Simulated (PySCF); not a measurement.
# CH6Cl2Si, SMILES `[SiH3]Cl.CCl`: electronic structure

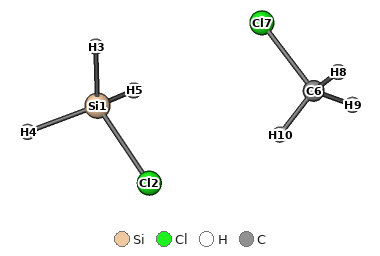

The molecule, with its atoms numbered as below. The pair's geometry is semi-empirical, so its contact may be too short or too long.

Geometry (Å), atoms numbered from 1:

```
Si1     -1.6542    0.9042   -0.0324
Cl2     -1.4239   -1.0982    0.0340
H3      -1.0558    1.4596    1.1726
H4      -3.0929    1.1529   -0.0654
H5      -1.0147    1.3831   -1.2492
C6       2.2066   -1.0264   -0.0652
Cl7      1.9119    0.7207    0.0391
H8       2.8734   -1.3066    0.7442
H9       2.6626   -1.2365   -1.0277
H10      1.2513   -1.5343    0.0273
```

### 1. Bonding charge

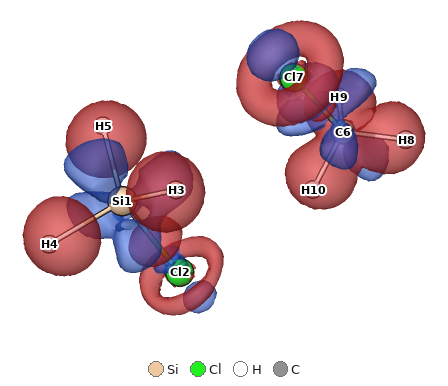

Deformation density (molecule less spherical, spin-averaged free atoms at the same positions), surfaces at ±0.07 e/Å³; red: gain, blue: loss.

Method: PBE0/def2-SVP; geometry: GFN2-xTB; program: PySCF.

> Describe the bonding that the map shows.

C6–H10: +0.75 e/Å³ at the bond critical point (bond length 1.09 Å, Mayer order 1.0). C6–H9: +0.74 e/Å³ at the bond critical point (bond length 1.09 Å, Mayer order 1.0). C6–H8: +0.74 e/Å³ at the bond critical point (bond length 1.09 Å, Mayer order 1.0). Si1–H3: +0.20 e/Å³ at the bond critical point (bond length 1.46 Å, Mayer order 0.9). Si1–H5: +0.20 e/Å³ at the bond critical point (bond length 1.46 Å, Mayer order 0.9). Si1–H4: +0.20 e/Å³ at the bond critical point (bond length 1.46 Å, Mayer order 0.9). C6–Cl7: +0.13 e/Å³ at the bond critical point (bond length 1.77 Å, Mayer order 1.0). Si1–Cl2: +0.03 e/Å³ at the bond critical point (bond length 2.02 Å, Mayer order 1.1); up to 0.6 Å beside the axis the gain reaches +0.16 e/Å³. In all, 2.2 electrons gather in the regions of gain relative to the promolecule. A small or negative value marks a very polar bond, one between electron-rich atoms, whose free-atom densities already overlap strongly, a long bond to a heavier atom, or a closed-shell contact such as a hydrogen bond.

### 2. Local ionisation energy

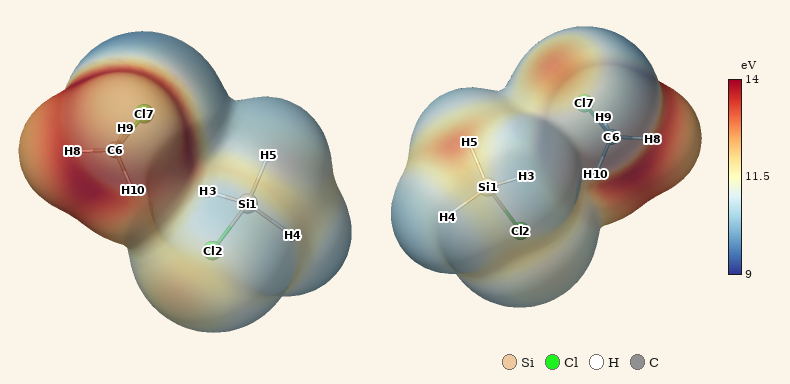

Average local ionisation energy on the surface of electron density 0.001 a.u. (back view left, front view right).

> Locate the minima of the map.

The lowest value is 9.9 eV, 2.1 Å from Cl7. Further minima include 10.2 eV, 1.5 Å from H4; 10.4 eV, 1.4 Å from H5, and at like points elsewhere. For comparison, the highest occupied orbital lies at −8.3 eV.

> What volume does the surface enclose, and what is the dipole moment?

About 139 Å³; the dipole moment is 0.6 D.

### 3. Binding density

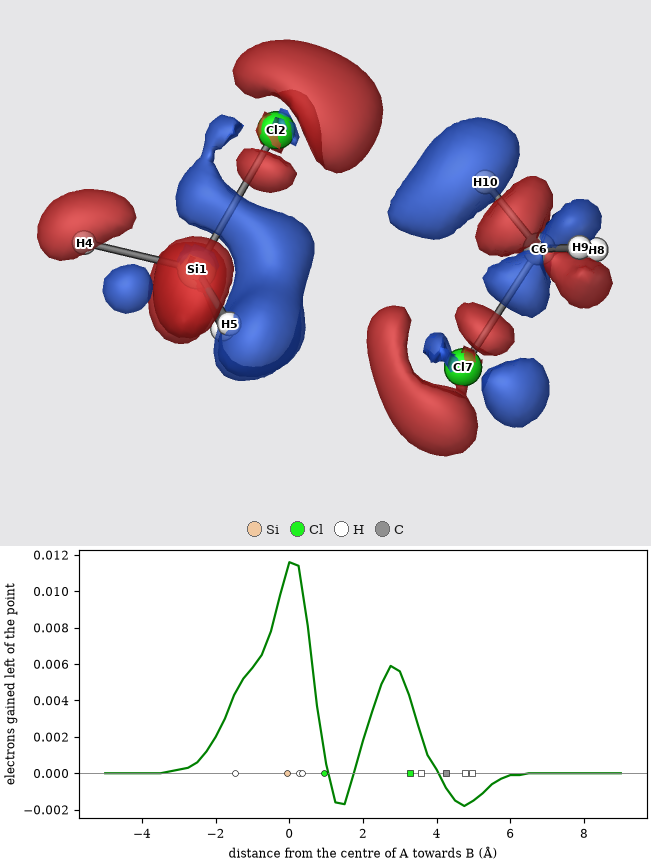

Density of the complex less the densities of the two fragments at the same geometry, ±0.002 e/Å³ (red: gain, blue: loss). Fragment A: SiH3Cl (atoms 1–5); fragment B: H3CCl. Below: the charge-displacement curve along the line of centres (A on the left).

PySCF calculation, PBE0/def2-SVP, gas phase; geometry: GFN2-xTB.

> Which way does charge flow?

Hirshfeld charges show almost no net transfer (under 0.005 e). By Hirshfeld charges, electrons gather most on Cl2 (−0.011 e) and leave H10 most (+0.008 e); 0.06 e is displaced in all, which induces a dipole of 0.17 D.

> What is the interaction energy, and which contacts carry it?

The counterpoise-corrected interaction energy of the frozen fragments is −0.8 kcal/mol without dispersion correction and −2.6 kcal/mol with D3(BJ). The pair geometry is semi-empirical, not a minimum at this level. Contacts: Cl2···H10, weak C–H hydrogen bond, 2.71 Å, ρ = 0.010 a.u.; Si1···Cl7, 3.57 Å, ρ = 0.007 a.u., a bond path close to vanishing (ellipticity 2.8). The pose is a local one from a semi-empirical search, not shown to be the most stable.

Of two timed runs behind this (inputs of 10 atoms), the shorter took 11 s of wall time and the longer 25 s, on one thread of Arm Neoverse V1. The hosts were shared, so the times are rough.
